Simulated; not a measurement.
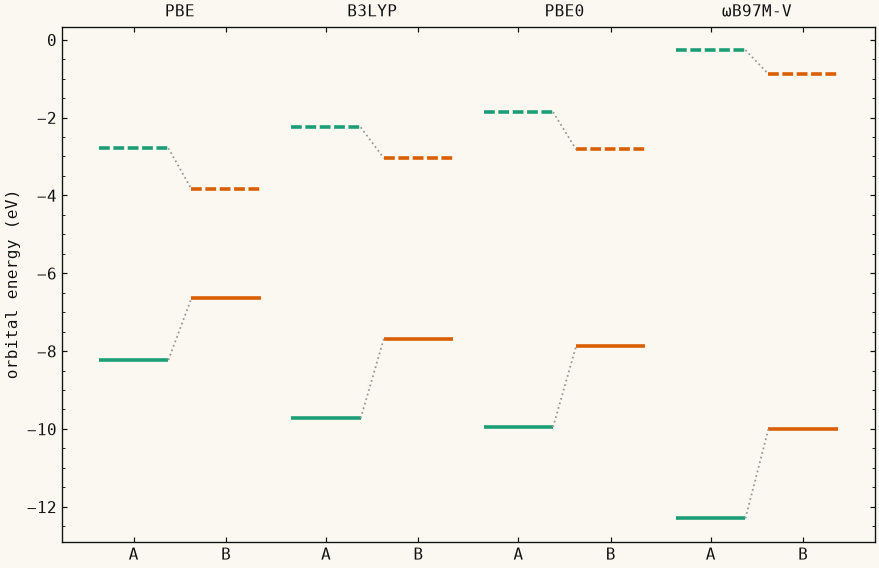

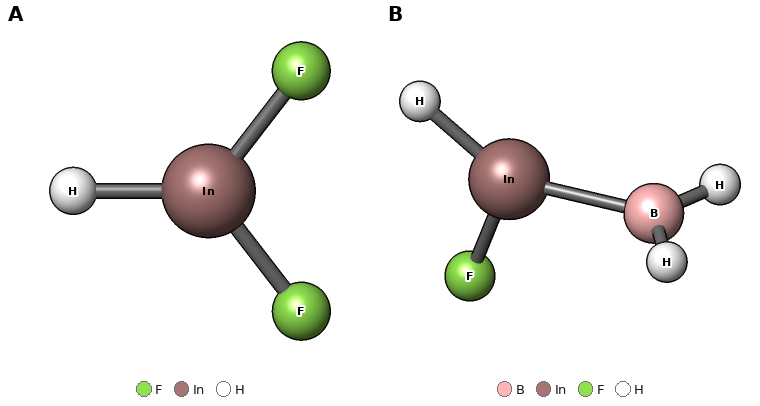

One change: A, InHF₂ (SMILES [F][InH][F]), becomes B, InBH₃F (SMILES [BH2][InH][F]). F on In is replaced by BH₂. HOMO (solid) and LUMO (dashed) computed in def2-TZVPP at PBE0-D4/def2-TZVP geometries, both minima by their frequencies, gas phase.

> What does the change do to HOMO and LUMO?

PBE: the HOMO rises by 1.59 eV, the LUMO falls by 1.05 eV, and the separation goes from 5.44 to 2.81 eV. B3LYP: the HOMO rises by 2.04 eV, the LUMO falls by 0.79 eV, and the separation goes from 7.48 to 4.64 eV. PBE0: the HOMO rises by 2.09 eV, the LUMO falls by 0.96 eV, and the separation goes from 8.10 to 5.05 eV. ωB97M-V: the HOMO rises by 2.31 eV, the LUMO falls by 0.62 eV, and the separation goes from 12.03 to 9.11 eV.

> Do the functionals agree on the effect?

They agree on the direction for both levels; the HOMO shift lies between 1.59 and 2.31 eV and the LUMO shift between −1.05 and −0.62 eV, while the separations themselves differ by up to 6.6 eV between functionals.

Caveats: core potentials past krypton; spin-orbit coupling is left out, and with In it can shift these values.
